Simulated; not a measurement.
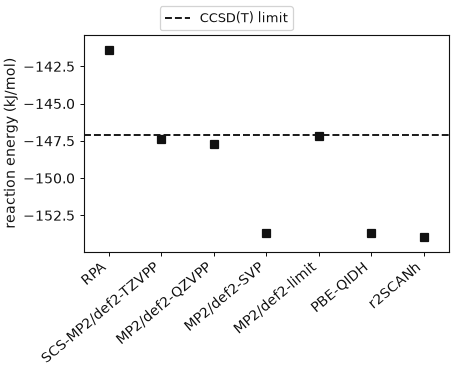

Electronic reaction energy of HfNH₂ClF₂ ([NH2][Hf]([F])([F])[Cl]) + BHBr₂ (BrBBr) → HfBrClF₂ ([F][Hf]([F])([Cl])[Br]) + BNH₃Br (NBBr) (SMILES in brackets) at several levels (functionals in def2-TZVPP unless a basis is named), isolated molecules at PBE0-D4 triple-zeta geometries, minima by their frequencies, no zero-point or thermal terms. The line is frozen-core CCSD(T) at the basis limit (MP2 extrapolated from triple and quadruple zeta, plus CCSD(T) less MP2 in a smaller set). RPA and PBE-QIDH hold a correlation term that converges slowly with the basis, so part of the distance to the limit is basis error. No dispersion term is added to PBE-QIDH. The distance of SCS-MP2/def2-TZVPP, MP2/def2-QZVPP and MP2/def2-SVP to the limit includes basis error. Core potentials past Kr.

### Which level comes closest to the line (CCSD(T) limit), and which misses most?

Closest MP2/def2-limit (−147.1 kJ/mol), against −147.1 kJ/mol; farthest r2SCANh (−153.9 kJ/mol).

### Give the values.

| level | kJ/mol | less CCSD(T) limit |
| --- | --- | --- |
| RPA | −141.4 | 5.7 |
| SCS-MP2/def2-TZVPP | −147.4 | −0.3 |
| MP2/def2-QZVPP | −147.7 | −0.6 |
| MP2/def2-SVP | −153.7 | −6.6 |
| MP2/def2-limit | −147.1 | 0.0 |
| PBE-QIDH | −153.6 | −6.5 |
| r2SCANh | −153.9 | −6.8 |
| CCSD(T) limit | −147.1 | 0.0 |

Known limits of this run: no scalar relativity up to krypton; outer-core shells are correlated without core-valence functions, which makes the correlated values less sure; spin-orbit coupling is left out, and with Hf it can shift these values.
